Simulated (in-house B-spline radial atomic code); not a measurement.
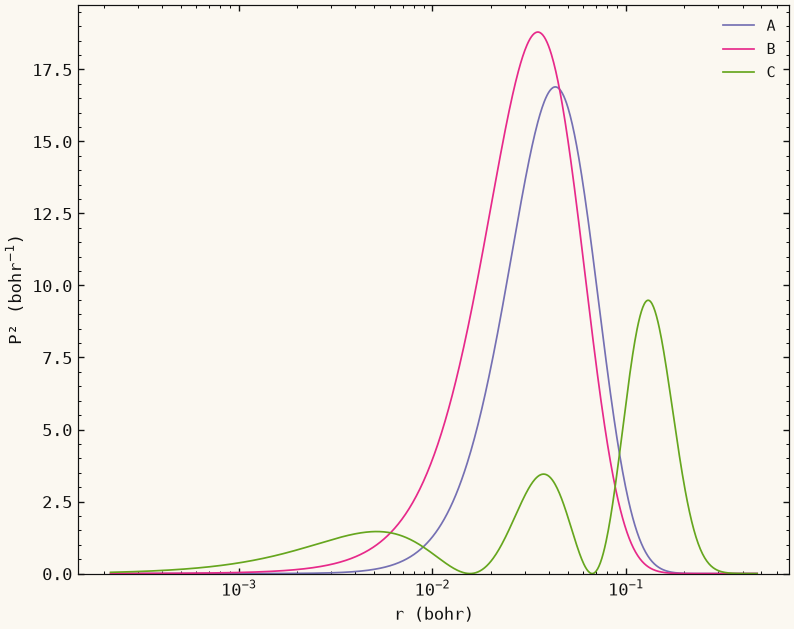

The uranium ion U⁸¹⁺; electrons: [Ne] 3s1. All numbers are computed, not measured: Dirac-Hartree-Fock, average of configuration, Fermi nucleus, basis-set limit (an in-house B-spline radial code).

The plot shows the radial probability densities P² (large components) of 2p1/2, 3s and 2p3/2.

### Which curve belongs to which orbital?

A is 2p3/2; B is 2p1/2; C is 3s. 2p1/2: outer maximum at 0.0344 bohr, ⟨r⟩ = 0.0452 bohr, 0 nodes, eigenvalue −29.04 keV; 2p3/2: outer maximum at 0.0431 bohr, ⟨r⟩ = 0.0549 bohr, 0 nodes, eigenvalue −25.09 keV; 3s: outer maximum at 0.130 bohr, ⟨r⟩ = 0.136 bohr, 2 nodes, eigenvalue −12.19 keV.

Cost: a run of the calculation behind this took 0.22 s on one thread (processor not recorded).
